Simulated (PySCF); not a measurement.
## Run report: CH₄GaN, property calculation

System: CH₄GaN, SMILES C=[N][GaH2].
Method: M06-2X/6-31G*, RKS (PySCF 2.14.0).

The geometry comes from this level: PBE0-D4/def2-TZVP.

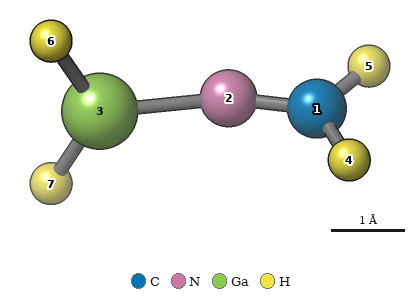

The input geometry (ball-and-stick view, seen at a tilt; atoms are numbered from 1 in the order of the input). Sticks mark near contacts. Bond lengths as drawn: C–H 1.10 Å, C–N 1.24 Å, Ga–H 1.56 Å and Ga–N 1.80 Å.

The input (calc.py)
```python
import numpy
from pyscf import gto, scf, dft, lo

mol = gto.M(
    atom='''
C     -1.119700     0.099100    -0.980300
N     -0.311300    -0.140700    -0.067900
Ga     1.142300    -0.099700     0.998500
H     -0.943900     0.853500    -1.763300
H     -2.076800    -0.439300    -1.060100
H      1.040600     0.837400     2.236500
H      2.268800    -1.110200     0.636700
''',
    basis='6-31g*',
    verbose=3,
    max_memory=1860,
)

calc0 = dft.RKS(mol)
calc0.xc = 'm06-2x'
calc0.grids.level = 4
calc0.conv_tol = 1e-10
calc0.kernel()
if not calc0.converged:
    calc0 = calc0.newton().run(calc0.mo_coeff, calc0.mo_occ)

e_final = calc0.e_tot
print('E(%s) = %.9f' % ('M06-2X', e_final))
calc0.analyze()
quad = calc0.quad_moment()
occ = calc0.mo_coeff[:, calc0.mo_occ > 0]
iaos = lo.vec_lowdin(lo.iao.iao(mol, occ), calc0.get_ovlp())
c = iaos.T @ calc0.get_ovlp() @ occ
pop_iao, q_iao = scf.hf.mulliken_pop(lo.iao.reference_mol(mol), (c * calc0.mo_occ[calc0.mo_occ > 0]) @ c.T, numpy.eye(c.shape[0]), verbose=0)
print('IAO charges', numpy.round(q_iao, 4))
```

Launch command:
```bash
OMP_NUM_THREADS=1 python calc.py
```

Log
```
converged SCF energy = -2019.73728407261
E(M06-2X) = -2019.737284073
**** MO energy ****
MO #1   energy= -374.719792645365  occ= 2
MO #2   energy= -46.6382228640027  occ= 2
MO #3   energy= -41.399339817236   occ= 2
MO #4   energy= -41.3963039640338  occ= 2
MO #5   energy= -41.3961737994247  occ= 2
MO #6   energy= -14.7491938397059  occ= 2
MO #7   energy= -10.5939217829102  occ= 2
MO #8   energy= -5.7733780883715   occ= 2
MO #9   energy= -4.04854531742395  occ= 2
MO #10  energy= -4.04190268331884  occ= 2
MO #11  energy= -4.0407147715992   occ= 2
MO #12  energy= -1.0141438670069   occ= 2
MO #13  energy= -0.99183227086173  occ= 2
MO #14  energy= -0.990322585134723 occ= 2
MO #15  energy= -0.988321651114233 occ= 2
MO #16  energy= -0.986177837147216 occ= 2
MO #17  energy= -0.97047488477887  occ= 2
MO #18  energy= -0.685190289038958 occ= 2
MO #19  energy= -0.55253365416908  occ= 2
MO #20  energy= -0.527503547223315 occ= 2
MO #21  energy= -0.426572200728072 occ= 2
MO #22  energy= -0.412673335470322 occ= 2
MO #23  energy= -0.350097924757749 occ= 2
MO #24  energy= -0.28561773756991  occ= 2
MO #25  energy= -0.0133574289612537 occ= 0
MO #26  energy= 0.0315203536132849 occ= 0
MO #27  energy= 0.0655258876703271 occ= 0
MO #28  energy= 0.0873598034122369 occ= 0
MO #29  energy= 0.108000866048033  occ= 0
MO #30  energy= 0.12067638196464   occ= 0
MO #31  energy= 0.17413923955193   occ= 0
MO #32  energy= 0.176804708019793  occ= 0
MO #33  energy= 0.243890766866376  occ= 0
MO #34  energy= 0.290896669044188  occ= 0
MO #35  energy= 0.2917695033769    occ= 0
MO #36  energy= 0.342148815063308  occ= 0
MO #37  energy= 0.434327576137486  occ= 0
MO #38  energy= 0.508100470242261  occ= 0
MO #39  energy= 0.556350430709927  occ= 0
MO #40  energy= 0.605132410511766  occ= 0
MO #41  energy= 0.618775757562926  occ= 0
MO #42  energy= 0.683702226831131  occ= 0
MO #43  energy= 0.7240386836774    occ= 0
MO #44  energy= 0.74828471768448   occ= 0
MO #45  energy= 0.881618846205734  occ= 0
MO #46  energy= 0.914789222809755  occ= 0
MO #47  energy= 0.94448691419454   occ= 0
MO #48  energy= 0.976824365293287  occ= 0
MO #49  energy= 1.04610045387759   occ= 0
MO #50  energy= 1.08906183899224   occ= 0
MO #51  energy= 1.12487832249156   occ= 0
MO #52  energy= 1.31790584544133   occ= 0
MO #53  energy= 1.50109019063179   occ= 0
MO #54  energy= 1.57500880661469   occ= 0
MO #55  energy= 1.6231347971988    occ= 0
MO #56  energy= 1.7534594805512    occ= 0
MO #57  energy= 1.94861394827502   occ= 0
MO #58  energy= 1.96158565071058   occ= 0
MO #59  energy= 2.18302040950605   occ= 0
MO #60  energy= 2.33205319957092   occ= 0
MO #61  energy= 2.50394358822117   occ= 0
MO #62  energy= 2.63362200539348   occ= 0
MO #63  energy= 2.70462618166558   occ= 0
MO #64  energy= 2.94705639402809   occ= 0
MO #65  energy= 3.00866651902863   occ= 0
MO #66  energy= 3.02969637857131   occ= 0
MO #67  energy= 3.07063472482681   occ= 0
MO #68  energy= 3.29923023080843   occ= 0
 ** Mulliken atomic charges  **
charge of    0C =     -0.02395
charge of    1N =     -0.35283
charge of    2Ga =      0.35949
charge of    3H =      0.08587
charge of    4H =      0.09415
charge of    5H =     -0.08136
charge of    6H =     -0.08137
Dipole moment(X, Y, Z, Debye): -0.34871,  0.51779, -0.89749
Traceless quadrupole moment (Debye*A):

IAO charges [-0.059  -0.4555  0.591   0.1127  0.1238 -0.1565 -0.1565]
```

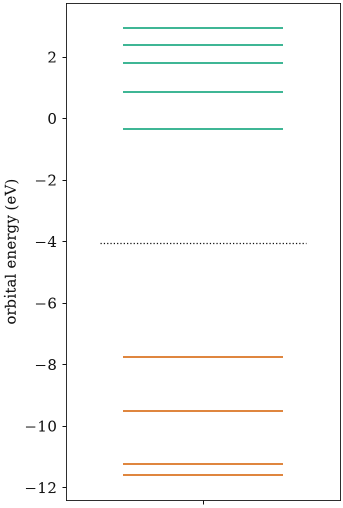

Orbital energies near the frontier; the dotted line parts filled from empty levels, and levels within 0.02 eV of each other stand side by side. Highest filled −7.77 eV, lowest empty −0.36 eV, 7.41 eV apart.

Key numbers

```tsv
quantity	value
outcome	converged
total energy	−2019.737284 hartree
basis functions	68
HOMO	−7.77 eV
LUMO	−0.36 eV
dipole moment	1.09 D
hardware	1 thread of Arm Neoverse V1, 24 GiB of memory available, shared host
wall time	17 s
peak memory	0.36 GiB
```
